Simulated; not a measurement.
Input file:

```
crystal:
  periodic: [false, false, false]
  atoms:
    - {symbol: Ga, position_ang: [-1.250884, -1.037690, 2.308486]}
    - {symbol: C, position_ang: [1.903308, -0.216638, -0.555869]}
    - {symbol: O, position_ang: [-1.509746, 0.563264, 0.686754]}
    - {symbol: C, position_ang: [-1.339086, 0.772958, -0.489893]}
    - {symbol: H, position_ang: [1.343933, -0.523175, 0.329371]}
    - {symbol: H, position_ang: [-2.923634, -0.968049, 2.367055]}
    - {symbol: H, position_ang: [1.829676, 0.863620, -0.686603]}
    - {symbol: H, position_ang: [1.511312, -0.722706, -1.438875]}
    - {symbol: H, position_ang: [2.950742, -0.487527, -0.427371]}
    - {symbol: H, position_ang: [-1.263818, -0.046476, -1.221539]}
    - {symbol: H, position_ang: [-1.251804, 1.802318, -0.871417]}
basis:
  gaussian: {orbitals: def2-TZVPP}
hamiltonian: {xc: pbe0, dispersion: d4}
output: {orbitals: {seedname: orbitals}}
```

Command:

```sh
dft run in.yaml --threads 4 --pin off --events-out ev --progress --plain --max-ram 9574MiB
```

The product side of a reaction path; geometry: PBE0-D4/def2-TZVP.

The calculation used RKS PBE0-D4/def2-TZVPP.

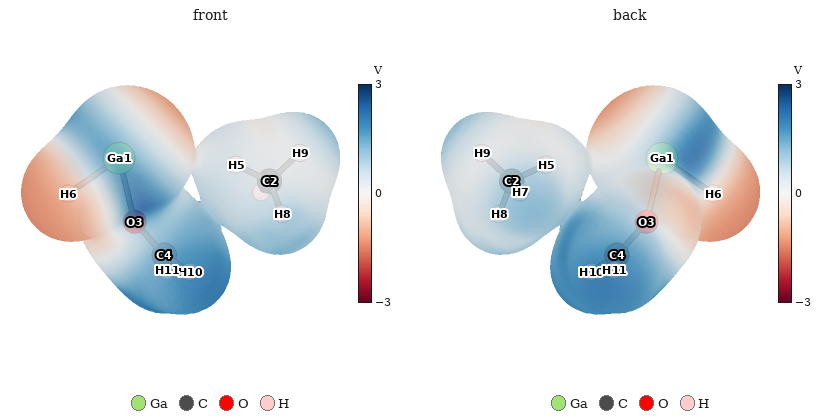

CH₃GaO···CH₄. The molecular electrostatic potential painted on the density surface at 0.004 e/bohr³, seen from the front and from behind; the colour scale runs from red (negative) to blue (positive).

**Describe the electrostatic potential map.**

The most negative region (about −1.4 V) lies over H6, the most positive (about +2.3 V) over Ga1.

Run time: a run of the PBE0-D4/def2-TZVPP calculation behind this (11 atoms in its input) took 2.2 s of wall time on 4 threads of Intel Xeon Platinum 8375C. The host was shared, and the program was a development build.
